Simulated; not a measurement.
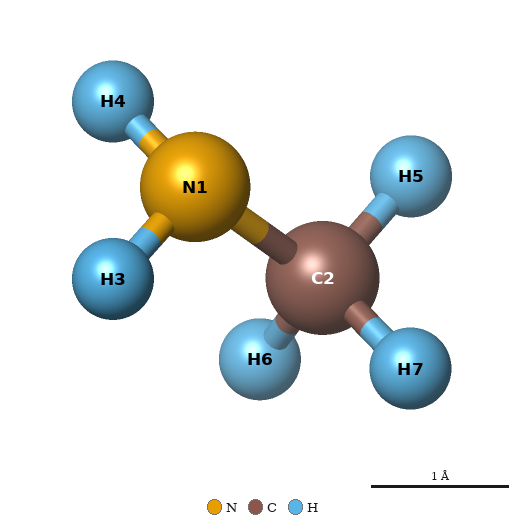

The view is orthographic, and the bar gives the scale. The computed structure is the end point of a PBE0-D4/def2-TZVP optimisation.

Write Cartesian coordinates in Å in the frame of the picture: x to the right, y up, z towards the viewer, origin at the mean of the atomic positions.

```xyz
7
CH5N
N   -0.48   0.46   0.62
C    0.45  -0.21  -0.27
H   -1.08  -0.21   1.07
H   -1.08   1.09   0.10
H    1.10   0.54  -0.74
H   -0.01  -0.80  -1.08
H    1.10  -0.87   0.31
```

The PBE0-D4/def2-TZVP relaxation behind this (7 atoms in its input) took 6 s (wall time) on 4 threads of Intel Xeon at 2.5 GHz. The host was shared with other jobs. The program was a development build.
